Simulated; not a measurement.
# Calculations on C2H9NOSi2

## 1. Relaxation

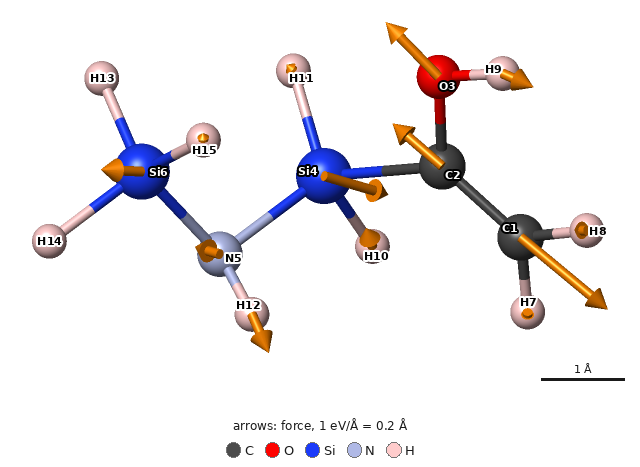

Starting geometry of C₂H₉NOSi₂ with the computed forces as orange arrows. A ball-and-stick model, seen from a free direction.

The run was meant to prepare an end point of a later path (torsion) calculation, from a guessed geometry; whether the relaxed structure still is that end point isn't judged here.

All numbers below come from an electronic-structure code, RKS PBE-D4/STO-3G.

Input file:
```yaml
crystal:
  periodic: [false, false, false]
  atoms:
    - { symbol: C, position_ang: [-1.9464, 0.878, 1.0183] }
    - { symbol: C, position_ang: [-0.7373, 0.4627, 1.0394] }
    - { symbol: O, position_ang: [0.2361, 1.202, 1.6397] }
    - { symbol: Si, position_ang: [-0.1471, -1.1512, 0.2503] }
    - { symbol: "N", position_ang: [0.2235, -0.9216, -1.3801] }
    - { symbol: Si, position_ang: [1.7984, -0.2994, -1.4628] }
    - { symbol: H, position_ang: [-2.7687, 0.3667, 0.5307] }
    - { symbol: H, position_ang: [-2.2386, 1.8849, 1.4523] }
    - { symbol: H, position_ang: [-0.1086, 2.0362, 2.0574] }
    - { symbol: H, position_ang: [-1.4134, -2.0345, 0.2327] }
    - { symbol: H, position_ang: [0.8302, -1.857, 1.0406] }
    - { symbol: H, position_ang: [-0.3965, -0.2379, -1.7619] }
    - { symbol: H, position_ang: [2.711, -1.2031, -0.8194] }
    - { symbol: H, position_ang: [2.0916, -0.2235, -2.886] }
    - { symbol: H, position_ang: [1.844, 1.0471, -0.9218] }
basis:
  gaussian: { orbitals: STO-3G }
hamiltonian:
  xc: pbe
  dispersion: d4
relax:
  f_tol: 0.015
  max_steps: 40
```

Command:
```bash
dft run input.yaml --threads 1 --pin off --max-ram 2048MiB --backend cpu --events-out ev --progress --plain --runs-dir out
```

**Is this structure relaxed? If not, where do the atoms go?**

It isn't relaxed: the largest force vector, on C1, is 6.97 eV/Å. The final displacements have little in common with the starting forces (cosine between the two patterns 0.11). The atom that moves furthest after the best rigid fit is H7 (0.56 Å). By element the largest moves are H 0.56 Å, C 0.36 Å, Si 0.26 Å, O 0.22 Å, N 0.15 Å. Some distances before and after: Si4–Si6 2.729 → 3.083 Å, Si4–H10 1.544 → 1.457 Å, C1–C2 1.279 → 1.359 Å, N5–Si6 1.695 → 1.761 Å. Bond angles that change, for instance: Si4–N5–Si6 107.5° → 122.7°, C2–O3–H9 113.1° → 102.9°, N5–Si4–H11 116.6° → 107.3°. Among other motions, groups turn about C2–Si4 by about 20°. After 16 geometry steps the energy has fallen by 1.306 eV. The largest force component goes from 6.3 to 0.013 eV/Å.

Limits of the set-up: STO-3G is a minimal basis, so the numbers are rough.

## 2. Relaxation

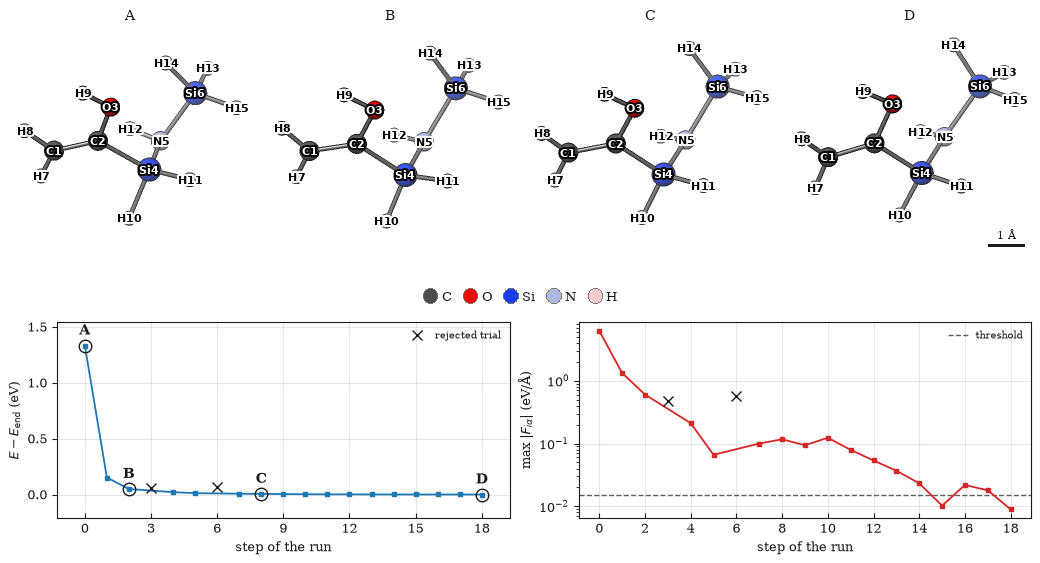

Frames of a relaxation of C2H9NOSi2, marked on the history of the run. A ball-and-stick model, seen at a tilt.

The run was meant to prepare an end point of a later path (torsion) calculation, from a guessed geometry; whether the relaxed structure still is that end point isn't judged here.

Method: RKS PBE-D4/STO-3G. Settings: no spin polarisation; force threshold 0.015 eV/Å; at most 40 steps.

### What happens along the run?

The largest move after the best rigid fit is that of H14, 0.66 Å. Largest moves by element: H 0.66 Å, C 0.37 Å, Si 0.26 Å, O 0.18 Å, N 0.17 Å. Near-neighbour distances that change, for instance: Si4–Si6 2.729 → 3.084 Å, Si4–H10 1.544 → 1.457 Å, C1–C2 1.279 → 1.358 Å, N5–Si6 1.695 → 1.761 Å. Bond angles that change, for instance: Si4–N5–Si6 107.5° → 122.8°, C2–O3–H9 113.1° → 102.9°, N5–Si6–H14 104.7° → 114.3°. Among other motions, groups turn about C2–Si4 by about 20°. Over 16 accepted moves (18 points after the start) the energy falls by 1.332 eV. Largest force component: 6.3 eV/Å at the start, 0.0089 eV/Å at the end. The line search rejected the trial steps at points 3, 6 of the run, counted from 0. The run took 2.2 min on 1 thread of Arm Neoverse N1 (shared host), peak memory 0.17 GiB. From step 0 to 2: H atoms move most (0.31 Å), energy −1.283 eV. From step 2 to 8: H8 moves most (0.26 Å), energy −0.044 eV. From step 8 to 18: H7 moves most (0.32 Å), energy −0.005 eV.

Limits of the set-up: STO-3G is a minimal basis, so the numbers are rough.

## 3. Path

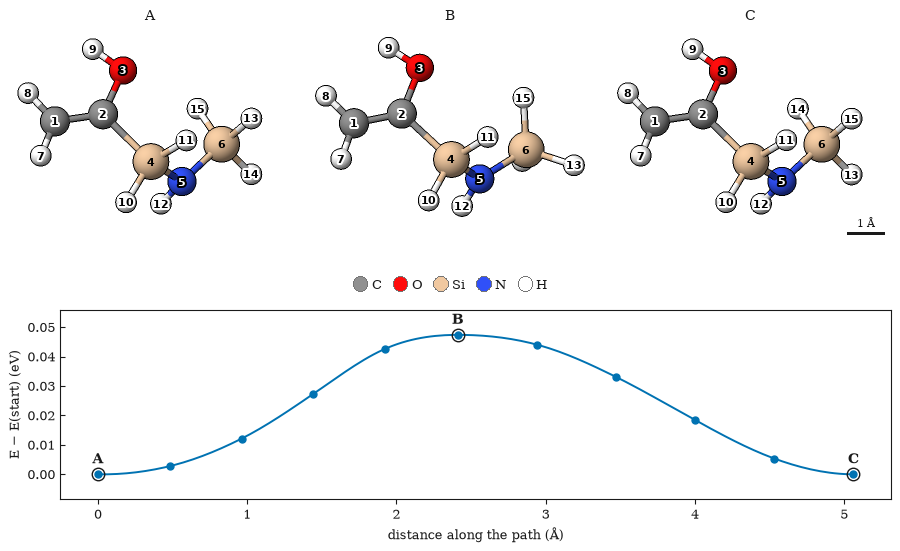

NEB run on C2H9NOSi2. Images are numbered from 0 (start) to 10 (end). Frames A to C are images 0, 5, 10. Style: ball-and-stick. Shown at a tilt.

These are results of RKS PBE-D4/STO-3G, not measurements. Settings: 9 movable images; climbing image; force threshold 0.05 eV/Å; iteration limit 34; starting path through a guess of the saddle point.

Describe the mechanism and the energy profile.

The motion is a rotation about the N5–Si6 bond by about 120°. No bond forms or breaks between the ends. Bond angles that change up to the highest image, for instance: N5–Si6–H13 107.5° → 112.1°, Si4–N5–Si6 122.7° → 127.1°. The barrier is about 0.047 eV in both directions, with image 5 at the top; the ends have the same energy. The band is converged. At the top, the vibrational analysis gives one imaginary mode (97i cm⁻¹), as a transition state must have.

Limits of the set-up: STO-3G is a minimal basis, so the numbers are rough.

Cost: 13 min on 1 thread of Arm Neoverse N1, on a shared host, peak memory 0.12 GiB.
